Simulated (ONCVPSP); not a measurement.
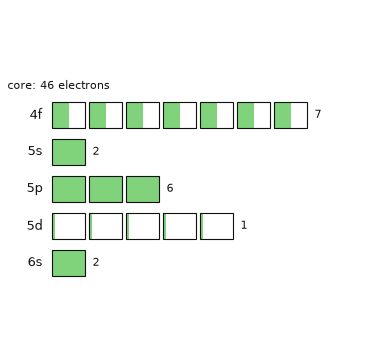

The valence shells of the reference configuration: a box for each of the 2l + 1 orbitals, shaded by the share of the shell that is filled, with the electron count at the right.

## Pseudopotential generation for Gd (part 1 of 2)

System: gadolinium (Gd, Z = 64), core [Kr] 4d10, reference valence 4f7 5s2 5p6 5d1 6s2, valence charge 18.
Method: ONCV potential, LDA (Perdew-Zunger), fully relativistic, made with ONCVPSP 4.0.1.

**Input file**
```
# ATOM AND REFERENCE CONFIGURATION
# atsym  z   nc   nv     iexc    psfile
  Gd 64.00    9    5        3      upf
#
#   n    l    f
    1    0    2.00
    2    0    2.00
    2    1    6.00
    3    0    2.00
    3    1    6.00
    3    2   10.00
    4    0    2.00
    4    1    6.00
    4    2   10.00
    4    3    7.00
    5    0    2.00
    5    1    6.00
    5    2    1.00
    6    0    2.00
#
# PSEUDOPOTENTIAL AND OPTIMIZATION
# lmax
    3
#
#   l,   rc,      ep,       ncon, nbas, qcut
    0    2.50    0.00    3    6    6.90
    1    2.25    0.00    4    7    6.80
    2    2.45    0.00    4    7    3.40
    3    1.45    0.00    3    8   10.60
#
# LOCAL POTENTIAL
# lloc, lpopt,  rc(5),   dvloc0
    4    5    1.15    0.00
#
# VANDERBILT-KLEINMAN-BYLANDER PROJECTORs
# l, nproj, debl
    0    2    0.50
    1    2    3.10
    2    2    1.30
    3    2    1.60
#
# MODEL CORE CHARGE
# icmod, fcfact, rcfact
    3    4.00    1.65
#
# LOG DERIVATIVE ANALYSIS
# epsh1, epsh2, depsh
   -3.00    5.00    0.02
#
# OUTPUT GRID
# rlmax, drl
    6.00    0.01
#
# TEST CONFIGURATIONS
# ncnf
    4
# nvcnf
#   n    l    f
    5
    4    3    7.00
    5    0    2.00
    5    1    6.00
    5    2    1.00
    6    0    1.00
#
    5
    4    3    7.00
    5    0    2.00
    5    1    6.00
    5    2    1.00
    6    0    0.00
#
    5
    4    3    7.00
    5    0    2.00
    5    1    6.00
    5    2    0.00
    6    0    0.00
#
    6
    4    3    7.00
    5    0    2.00
    5    1    6.00
    5    2    0.00
    6    0    2.00
    6    1    1.00
#
```

Command:
```bash
oncvpspr.x < Gd.dat > Gd.out
```

**Log (extracts)**
```
ONCVPSP  (Optimized Norm-Conservinng Vanderbilt PSeudopotential)
relativistic version 4.0.1

#   n    l    f        energy (Ha)
    1    0    2.00    -1.8376430D+03
    2    0    2.00    -3.0330854D+02
    2    1    6.00    -2.6256118D+02    -2.8810398D+02
    3    0    2.00    -6.7221116D+01
    3    1    6.00    -5.5383194D+01    -6.0620462D+01
    3    2   10.00    -4.2806195D+01    -4.3948316D+01
    4    0    2.00    -1.3520348D+01
    4    1    6.00    -9.7793413D+00    -1.0951686D+01
    4    2   10.00    -5.3286635D+00    -5.5406136D+00
    4    3    7.00    -3.1418677D-01    -3.4205565D-01
    5    0    2.00    -1.8294076D+00
    5    1    6.00    -9.5747088D-01    -1.1194409D+00
    5    2    1.00    -9.5070267D-02    -1.0502280D-01
    6    0    2.00    -1.5708008D-01

Reference configufation results
  iterations    30
  all-electron total energy (Ha)   -1.12725293D+04

Begin loop to  construct optimized pseudo wave functions
and semi-local pseudopoentials for all angular momenta

Calculating optimized projector #   1

 for l=   0

    Fraction of norm inside rc  0.984925
    Optimizing pswf for qcut=   6.90 a_B^-1,  ecut=  23.78 Ha
    Residual kinetic energy error=  6.69D-09 Ha

    Energy error per electron        Cutoff
         Ha          eV             Ha
         0.01000     0.27211        5.93
         0.00100     0.02721        9.55
         0.00010     0.00272       11.87
         0.00001     0.00027       13.59

Calculating optimized projector #   2

 for l=   0

    Fraction of norm inside rc  0.122687
    Optimizing pswf for qcut=   6.90 a_B^-1,  ecut=  23.78 Ha
    Residual kinetic energy error=  3.17D-10 Ha

    Energy error per electron        Cutoff
         Ha          eV             Ha
         0.01000     0.27211        2.92
         0.00100     0.02721        9.54
         0.00010     0.00272       12.79
         0.00001     0.00027       15.38

   Wellstate for l =  1  n =  7 kap= -2
     eigenvalue =   2.1425
     asymptotic potential =   2.6425
     half-point radius =  3.5402

Calculating optimized projector #   1

 for l=   1

    Fraction of norm inside rc  0.878939
    Optimizing pswf for qcut=   6.81 a_B^-1,  ecut=  23.17 Ha
    Residual kinetic energy error=  7.11D-08 Ha

    Energy error per electron        Cutoff
         Ha          eV             Ha
         0.01000     0.27211        5.10
         0.00100     0.02721       11.41
         0.00010     0.00272       15.41
         0.00001     0.00027       18.16

Calculating optimized projector #   2

 for l=   1

    Fraction of norm inside rc  0.213135
    Optimizing pswf for qcut=   6.81 a_B^-1,  ecut=  23.17 Ha
    Residual kinetic energy error=  2.17D-06 Ha

    Energy error per electron        Cutoff
         Ha          eV             Ha
         0.01000     0.27211        8.72
         0.00100     0.02721       16.16
         0.00010     0.00272       19.52
         0.00001     0.00027       22.14

   Wellstate for l =  1  n =  7 kap=  1
     eigenvalue =   1.9806

Calculating optimized projector #   1

 for l=   1

    Fraction of norm inside rc  0.914457
    Optimizing pswf for qcut=   6.81 a_B^-1,  ecut=  23.17 Ha
    Residual kinetic energy error=  6.00D-08 Ha

    Energy error per electron        Cutoff
         Ha          eV             Ha
         0.01000     0.27211        5.77
         0.00100     0.02721        7.63
         0.00010     0.00272       14.20
         0.00001     0.00027       17.50

Calculating optimized projector #   2

 for l=   1

    Fraction of norm inside rc  0.237163
    Optimizing pswf for qcut=   6.81 a_B^-1,  ecut=  23.17 Ha
    Residual kinetic energy error=  2.57D-06 Ha

    Energy error per electron        Cutoff
         Ha          eV             Ha
         0.01000     0.27211        6.99
         0.00100     0.02721       15.77
         0.00010     0.00272       19.48
         0.00001     0.00027       22.24

   Wellstate for l =  2  n =  7 kap= -3
     eigenvalue =   1.2049
     asymptotic potential =   1.7049
     half-point radius =  5.4929

Calculating optimized projector #   1

 for l=   2

    Fraction of norm inside rc  0.458924
    Optimizing pswf for qcut=   3.39 a_B^-1,  ecut=   5.76 Ha
    Residual kinetic energy error=  6.45D-03 Ha

    Energy error per electron        Cutoff
         Ha          eV             Ha
         0.01000     0.27211        5.31
         0.00100     0.02721       12.66
         0.00010     0.00272       26.20
         0.00001     0.00027       30.60

Calculating optimized projector #   2

 for l=   2

    Fraction of norm inside rc  0.127913
    Optimizing pswf for qcut=   3.39 a_B^-1,  ecut=   5.76 Ha
    Residual kinetic energy error=  1.82D-02 Ha

    Energy error per electron        Cutoff
         Ha          eV             Ha
         0.01000     0.27211        6.30
         0.00100     0.02721        9.12
         0.00010     0.00272       17.23
         0.00001     0.00027       32.79

   Wellstate for l =  2  n =  7 kap=  2
     eigenvalue =   1.1950

Calculating optimized projector #   1

 for l=   2

    Fraction of norm inside rc  0.488186
    Optimizing pswf for qcut=   3.39 a_B^-1,  ecut=   5.76 Ha
    Residual kinetic energy error=  8.12D-03 Ha

    Energy error per electron        Cutoff
         Ha          eV             Ha
         0.01000     0.27211        5.53
         0.00100     0.02721       14.33
         0.00010     0.00272       26.82
         0.00001     0.00027       31.13

Calculating optimized projector #   2

 for l=   2

    Fraction of norm inside rc  0.127740
    Optimizing pswf for qcut=   3.39 a_B^-1,  ecut=   5.76 Ha
    Residual kinetic energy error=  2.10D-02 Ha

    Energy error per electron        Cutoff
         Ha          eV             Ha
         0.01000     0.27211        6.44
         0.00100     0.02721        9.47
         0.00010     0.00272       17.73
         0.00001     0.00027       33.19

   Wellstate for l =  3  n =  5 kap= -4
     eigenvalue =   1.2858
     asymptotic potential =   1.7858
     half-point radius =  2.8035

Calculating optimized projector #   1

 for l=   3

    Fraction of norm inside rc  0.889310
    Optimizing pswf for qcut=  10.60 a_B^-1,  ecut=  56.17 Ha
    Residual kinetic energy error=  1.33D-04 Ha

    Energy error per electron        Cutoff
         Ha          eV             Ha
         0.01000     0.27211       45.59
         0.00100     0.02721       51.44
         0.00010     0.00272       62.07
         0.00001     0.00027      216.75

Calculating optimized projector #   2

 for l=   3

    Fraction of norm inside rc  0.112521
    Optimizing pswf for qcut=  10.60 a_B^-1,  ecut=  56.17 Ha
    Residual kinetic energy error=  2.48D-04 Ha

    Energy error per electron        Cutoff
         Ha          eV             Ha
         0.01000     0.27211       45.43
         0.00100     0.02721       52.40
         0.00010     0.00272       70.52
         0.00001     0.00027      173.37

   Wellstate for l =  3  n =  5 kap=  3
     eigenvalue =   1.2579

Calculating optimized projector #   1

 for l=   3

    Fraction of norm inside rc  0.895219
    Optimizing pswf for qcut=  10.60 a_B^-1,  ecut=  56.17 Ha
    Residual kinetic energy error=  1.37D-04 Ha

    Energy error per electron        Cutoff
         Ha          eV             Ha
         0.01000     0.27211       45.67
         0.00100     0.02721       51.51
         0.00010     0.00272       63.03
         0.00001     0.00027      219.28

Calculating optimized projector #   2

 for l=   3

    Fraction of norm inside rc  0.111614
    Optimizing pswf for qcut=  10.60 a_B^-1,  ecut=  56.17 Ha
    Residual kinetic energy error=  2.56D-04 Ha

    Energy error per electron        Cutoff
         Ha          eV             Ha
         0.01000     0.27211       45.49
         0.00100     0.02721       52.46
         0.00010     0.00272       71.14
         0.00001     0.00027      174.45

Construct Vanderbilt / Kleinmman-Bylander projectors

B matrix Hermiticity error, ll=  0  kap= -1
   1   2    1.4179D-04

  Orthonormal projector coefficients  1.1442E+01  1.1998E+00

B matrix Hermiticity error, ll=  1  kap= -2
   1   2   -3.4588D-04

  Orthonormal projector coefficients  9.6238E+00  1.1646E+00

B matrix Hermiticity error, ll=  1  kap=  1
   1   2   -3.8932D-04

  Orthonormal projector coefficients  9.3723E+00  1.1743E+00

B matrix Hermiticity error, ll=  2  kap= -3
   1   2   -7.1352D-05

  Orthonormal projector coefficients -1.1240E+01  4.3820E+00

B matrix Hermiticity error, ll=  2  kap=  2
   1   2   -7.4053D-05

  Orthonormal projector coefficients -5.6441E+00  4.8036E+00

B matrix Hermiticity error, ll=  3  kap= -4
   1   2    3.6370D-04

  Orthonormal projector coefficients -1.0501E+01 -4.2587E+00

B matrix Hermiticity error, ll=  3  kap=  3
   1   2    3.6940D-04

  Orthonormal projector coefficients -1.0564E+01 -4.3043E+00

 Orthonormal scalar projector coefficients, l =  1
  9.5314E+00  1.1722E+00  4.1329E-03  2.2837E-05

 Orthonormal spin-orbit projector coefficients, l =  1
  4.6074E-01 -3.4341E-01  4.4450E-02 -5.9976E-04

 Orthonormal scalar projector coefficients, l =  2
 -8.9524E+00  4.5057E+00 -4.3705E-03  3.4348E-04

 Orthonormal spin-orbit projector coefficients, l =  2
 -2.4275E+00  3.4362E-02 -2.6046E-02  1.2387E-02

 Orthonormal scalar projector coefficients, l =  3
 -1.0528E+01 -4.2783E+00 -5.5561E-07 -1.5854E-07

 Orthonormal spin-orbit projector coefficients, l =  3
  1.8249E-02  1.2842E-02 -1.0879E-04 -1.7292E-05

Model core correction analysis
  based on d2Exc/dn_idn_j

d2excae - all-electron derivatives

   -1.775497D-02   -1.008737D-02   -7.633463D-03   -2.602172D-03
   -1.007551D-03
   -1.008730D-02   -1.868563D-02   -1.640864D-02   -6.403076D-03
   -1.483862D-03
   -7.633577D-03   -1.640927D-02   -1.627678D-02   -8.733202D-03
   -2.580518D-03
   -2.602140D-03   -6.403070D-03   -8.732639D-03   -1.306382D-02
   -1.240564D-02
   -1.007506D-03   -1.483838D-03   -2.580332D-03   -1.240287D-02
   -1.984044D-02

d2excps - pseudofunction derivatives with no core correction

   -4.275158D-02   -2.513608D-02   -1.644079D-02   -3.940561D-03
   -2.181663D-03
   -2.513601D-02   -2.573055D-02   -2.093710D-02   -8.244532D-03
   -2.140947D-03
   -1.644037D-02   -2.093690D-02   -2.192206D-02   -1.194212D-02
   -3.308982D-03
   -3.940328D-03   -8.244777D-03   -1.194242D-02   -1.680688D-02
   -1.455256D-02
   -2.181650D-03   -2.140971D-03   -3.308669D-03   -1.454865D-02
   -2.250088D-02

rms 2nd derivative error    7.540138E-03

rmatch, rhocmatch    0.8365   21.5454

Teter function model core charge with specified parameters

d2excps - pseudofunction derivatives with core correction

   -2.374282D-02   -1.464023D-02   -1.055694D-02   -3.081688D-03
   -1.398704D-03
   -1.464043D-02   -1.616222D-02   -1.548274D-02   -7.074497D-03
   -1.538821D-03
   -1.055706D-02   -1.548239D-02   -1.754810D-02   -1.080912D-02
   -3.029380D-03
   -3.081599D-03   -7.073949D-03   -1.080851D-02   -1.642566D-02
   -1.450619D-02
   -1.398626D-03   -1.538754D-03   -3.029060D-03   -1.450228D-02
   -2.245369D-02

rms 2nd derivative error    2.381199E-03

Pseudoatom total energy -108.849339

Diagnostic tests using Vanderbilt-Kleinman-Bylander pseudopotentials
  relativistic with J = L +/- 1/2 projectors

   l  kap   rcore       rmatch      e in        delta e    norm test   slope test

   0  -1   2.5148330   2.5911888  -1.8294076  -0.0000109   0.9996529   0.9996358
   0  -1   2.5148330   2.5911888  -0.1570801   0.0000009   1.0000163   1.0000082

   1  -2   2.2581121   2.3266733  -0.9574709  -0.0000013   1.0000743   1.0000806
   1   1   2.2581121   2.3266733  -1.1194409   0.0000000   1.0000885   1.0000872
   1  -2   2.2581121   2.3266733   2.1425291   0.0000331   1.0001912   1.0001912
   1   1   2.2581121   2.3266733   2.0811209   0.0000286   1.0001785   1.0001785

   2  -3   2.4553716   2.5299220  -0.0950703   0.0000011   1.0000295   1.0000707
   2   2   2.4553716   2.5299220  -0.1050228   0.0000007   1.0000349   1.0000035
   2  -3   2.4553716   2.5299220   1.2049297   0.0000158   1.0002026   1.0002026
   2   2   2.4553716   2.5299220   1.1971161  -0.0000100   1.0001463   1.0001463

   3  -4   1.4504238   1.4944619  -0.3141868  -0.0001120   1.0001353   1.0000844
   3   3   1.4504238   1.4944619  -0.3420557  -0.0000997   1.0001626   1.0000410
   3  -4   1.4504238   1.4944619   1.2858132  -0.0001768   1.0005784   1.0005784
   3   3   1.4504238   1.4944619   1.2802938  -0.0001788   1.0005732   1.0005732

Diagnostic tests using Vanderbilt-Kleinman-Bylander pseudopotentials
  relativistic with scalar and spin-orbit non-local projectors

   l  kap   rcore       rmatch      e in        delta e    norm test   slope test

   0  -1   2.5148330   2.5911888  -1.8294076  -0.0000109   0.9996529   0.9996358
   0  -1   2.5148330   2.5911888  -0.1570801   0.0000009   1.0000163   1.0000082

   1  -2   2.2581121   2.3266733  -0.9574709  -0.0002908   1.0001684   0.9999222
   1   1   2.2581121   2.3266733  -1.1194409  -0.0002757   1.0001564   0.9999641
   1  -2   2.2581121   2.3266733   2.1425291   0.0000082   1.0002212   1.0002212
   1   1   2.2581121   2.3266733   2.0811209  -0.0000375   1.0002274   1.0002274

   2  -3   2.4553716   2.5299220  -0.0950703   0.0010693   1.0009760   1.0172485
   2   2   2.4553716   2.5299220  -0.1050228   0.0011570   1.0007266   1.0150264
   2  -3   2.4553716   2.5299220   1.2049297   0.0025265   1.0011612   1.0011612
   2   2   2.4553716   2.5299220   1.1971161   0.0023892   1.0011714   1.0011714

   3  -4   1.4504238   1.4944619  -0.3141868  -0.0001113   1.0001357   1.0000854
   3   3   1.4504238   1.4944619  -0.3420557  -0.0001007   1.0001622   1.0000398
   3  -4   1.4504238   1.4944619   1.2858132  -0.0001767   1.0005782   1.0005782
   3   3   1.4504238   1.4944619   1.2802938  -0.0001790   1.0005735   1.0005735

Ghost test for J = L + 1/2

 Testing for bound ghosts
   n   l    E NL Schr. Eq   E Basis Diag.   E Cutoff

   1   0       -1.829418       -1.829377     20.52
       0                       -1.753315     20.52  WARNING - GHOST(-)
   2   0       -0.157079       -0.146792     20.52

   2   1       -0.957472       -0.957465     43.93

       2                       -3.459186     42.72  WARNING - GHOST(-)
   3   2       -0.095069       -0.090788     42.72

   4   3       -0.314299       -0.313496    185.08

 Testing for highly-localized positive-energy ghosts
       l    <radius>/rc     E Basis Diag.   E Cutoff

       1        0.683023        5.154821     43.93  WARNING - GHOST(+)

Ghost test for J = L - 1/2

 Testing for bound ghosts
   n   l    E NL Schr. Eq   E Basis Diag.   E Cutoff

   1   0       -1.829418       -1.829377     20.52
       0                       -1.753315     20.52  WARNING - GHOST(-)
   2   0       -0.157079       -0.146792     20.52

   2   1       -1.119441       -1.119437     43.93

   3   2       -0.105022       -0.101469     42.72

   4   3       -0.342155       -0.341453    185.08

 Testing for highly-localized positive-energy ghosts
       l    <radius>/rc     E Basis Diag.   E Cutoff

       1        0.899527        6.043280     43.93  WARNING - GHOST(+)

       2        0.281292        2.323332     42.72  WARNING - GHOST(+)

Test configuration 0

   n   l kap    f        eae           eps        diff
   1   0  -1  2.0000-1837.64295125
   2   0  -1  2.0000 -303.30854032
   2   1  -2  4.0000 -262.56117783
   2   1   1  2.0000 -288.10397859
   3   0  -1  2.0000  -67.22111596
   3   1  -2  4.0000  -55.38319385
   3   1   1  2.0000  -60.62046178
   3   2  -3  6.0000  -42.80619512
   3   2   2  4.0000  -43.94831592
   4   0  -1  2.0000  -13.52034814
   4   1  -2  4.0000   -9.77934133
   4   1   1  2.0000  -10.95168587
   4   2  -3  6.0000   -5.32866346
   4   2   2  4.0000   -5.54061363
   4   3  -4  4.0000   -0.31418677   -0.31429876   -1.12E-04
   4   3   3  3.0000   -0.34205565   -0.34215536   -9.97E-05
   5   0  -1  2.0000   -1.82940759   -1.82941845   -1.09E-05
   5   1  -2  4.0000   -0.95747088   -0.95747220   -1.32E-06
   5   1   1  2.0000   -1.11944093   -1.11944089    3.69E-08
   5   2  -3  0.6000   -0.09507027   -0.09506918    1.08E-06
   5   2   2  0.4000   -0.10502280   -0.10502211    6.93E-07
   6   0  -1  2.0000   -0.15708008   -0.15707922    8.56E-07

    Total energies and differences
      AE_ref= -1.12725293E+04  AE_tst= -1.12725293E+04  dif=  0.00E+00
      PS_ref= -1.08849339E+02  PS_tst= -1.08849339E+02  dif= -8.76E-11
      PSP excitation error=  8.76E-11

Test configuration 1

   n   l kap    f        eae           eps        diff
   1   0  -1  2.0000-1837.88060640
   2   0  -1  2.0000 -303.54493363
   2   1  -2  4.0000 -262.79762812
   2   1   1  2.0000 -288.34050371
   3   0  -1  2.0000  -67.45709459
   3   1  -2  4.0000  -55.61917474
   3   1   1  2.0000  -60.85646473
   3   2  -3  6.0000  -43.04217114
   3   2   2  4.0000  -44.18429850
   4   0  -1  2.0000  -13.75643404
   4   1  -2  4.0000  -10.01546767
   4   1   1  2.0000  -11.18778282
   4   2  -3  6.0000   -5.56479420
   4   2   2  4.0000   -5.77673791
   4   3  -4  4.0000   -0.55011513   -0.55101701   -9.02E-04
   4   3   3  3.0000   -0.57800923   -0.57891372   -9.04E-04
   5   0  -1  2.0000   -2.06550809   -2.06582125   -3.13E-04
   5   1  -2  4.0000   -1.19275280   -1.19276846   -1.57E-05
   5   1   1  2.0000   -1.35511425   -1.35518960   -7.54E-05
   5   2  -3  0.6000   -0.31308813   -0.31302626    6.19E-05
   5   2   2  0.4000   -0.32463630   -0.32457530    6.10E-05
   6   0  -1  1.0000   -0.35086057   -0.35088363   -2.31E-05

    Total energies and differences
      AE_ref= -1.12725293E+04  AE_tst= -1.12722773E+04  dif=  2.52E-01
      PS_ref= -1.08849339E+02  PS_tst= -1.08597380E+02  dif=  2.52E-01
      PSP excitation error= -5.69E-06

Test configuration 2
```

(Continued in part 2.) Outcome of the run: generated, with a ghost state.

The ONCVPSP run behind this needed 7.5 s of wall time on one thread (processor not recorded).
